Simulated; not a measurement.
System: ScTlP$_{2}$.

```yaml
crystal:
  lattice:
    - [4.08985, 0.00023, -0.00015]
    - [-2.04473, 3.54257, 0.00041]
    - [-0.00043, 0.00125, 13.02946]
  atoms:
    - { symbol: Sc, position: [0.33322, 0.66678, 0.25000] }
    - { symbol: Sc, position: [0.66644, 0.33303, 0.74999] }
    - { symbol: Tl, position: [0.99982, 0.99985, 0.49997] }
    - { symbol: Tl, position: [0.99982, 0.99982, 0.99996] }
    - { symbol: P, position: [0.33309, 0.66637, 0.83759] }
    - { symbol: P, position: [0.66657, 0.33345, 0.16242] }
    - { symbol: P, position: [0.66654, 0.33333, 0.33760] }
    - { symbol: P, position: [0.33312, 0.66645, 0.66242] }
```

Space group P6₃/mmc (the run itself found P1); a cell that goes back to a database of computed crystals (as listed there, or changed since), not necessarily the ambient phase; started from the KCrO2-194 prototype, which need not be the ambient phase; changed on purpose from its base cell (shaken).

These are results of an electronic-structure code, DFT, PBEsol, plane waves, PAW, not measurements.

Predict the valence pseudo-density and electron localisation function between the atoms.

P–P (2.28 Å): ρ is about 0.6 e/Å³ halfway; the ELF peaks at about 0.70 between the atoms.
Sc–P (2.62 Å): ρ is about 0.33 e/Å³ halfway; the ELF peaks at about 0.85 in the valence shell of P, 0.9 Å from its nucleus, and is about 0.45 at the midpoint.
Tl–P (3.17 Å): ρ at the midpoint is about 0.15 e/Å³; the ELF peaks at about 0.85 in the valence shell of P, 0.9 Å from its nucleus, and drops to about 0.20 between the two atoms.

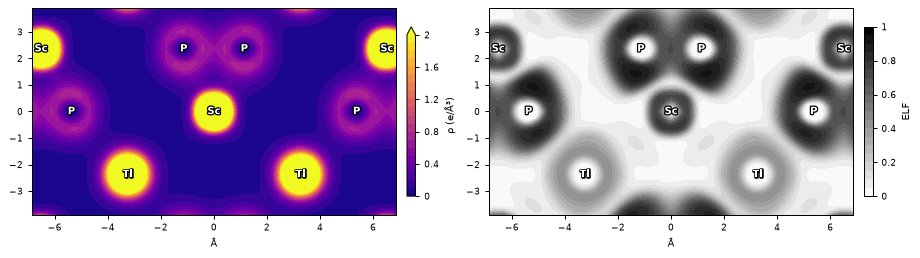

Computed valence pseudo-density and electron localisation function on the (110) plane of the conventional cell, in this order. 

Core electrons are frozen (PAW), and the valence fields are smoothed inside the atomic spheres.

Timing: the PBEsol relaxation behind this (8 atoms in its input) took 28 s of wall time on 4 threads of Arm Neoverse V2, with a peak memory of 0.64 GiB. Launch command: `dft run input.yaml --threads 4 --pin off --max-ram 4608MiB --backend cpu --events-out ev --progress --plain --runs-dir out`. The host was shared, and the program was a development build.
